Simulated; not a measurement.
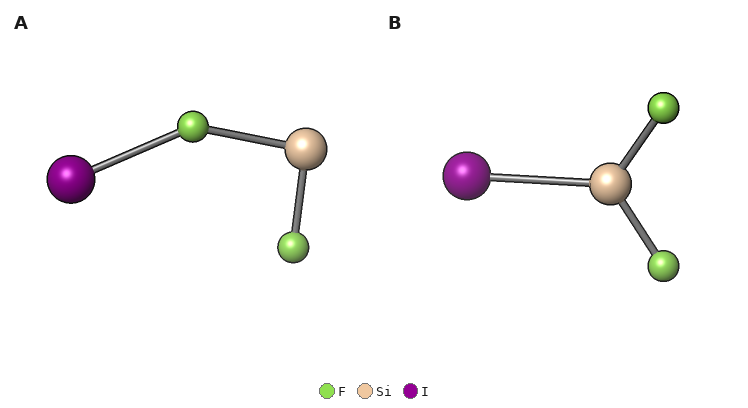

2 stationary structures of one formula. Charge +1, singlet. Geometries: PBE0-D4/def2-TZVP. Electronic energies: RHF-CCSD(T) (frozen core)/def2-TZVPP, without zero-point energy. No frequency run is at hand to confirm each as a minimum.

> Which structure is the most stable?

B is lowest (C2v); A lies 72.9 kcal/mol above it (Cs).

Of two timed runs behind this (CCSD(T)/def2-TZVPP; inputs of 4 atoms), the shorter took 14 s of wall time and the longer 16 s, on 2 threads of Intel Xeon Platinum 8488C. The hosts were shared, and the program was a development build.
